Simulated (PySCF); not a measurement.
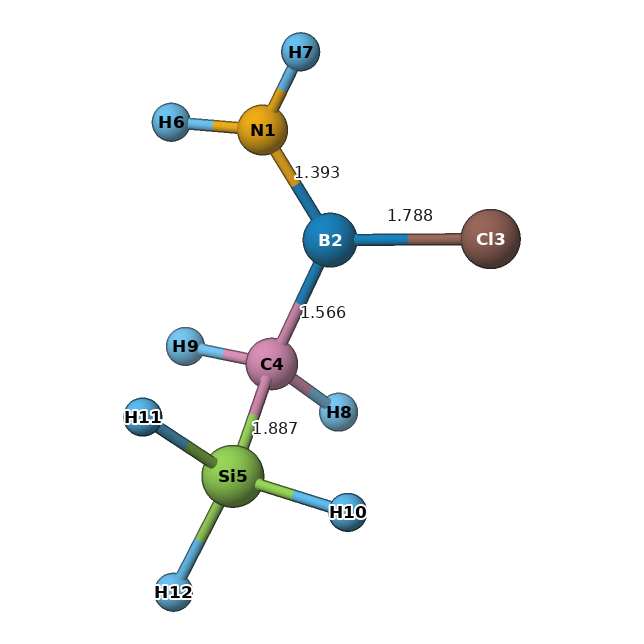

The numbers beside the sticks are distances in Å. Sticks don't show bond order. The computed structure is the end point of a PBE0-D3(BJ)/def2-SVP optimisation. No frequency run is at hand to confirm it as a minimum.

Q: Assign a bond order to each marked bond.

A: N1–B2 single; B2–Cl3 single; B2–C4 single; C4–Si5 single.

Q: Give the structure as SMILES.

A: NB(Cl)C[SiH3]

Cost: the PBE0-D3(BJ)/def2-SVP geometry optimisation behind this (12 atoms in its input) needed 40 s of wall time on one thread of Arm Neoverse V1, with a peak memory of 0.47 GiB. The host was shared, so the time is rough.
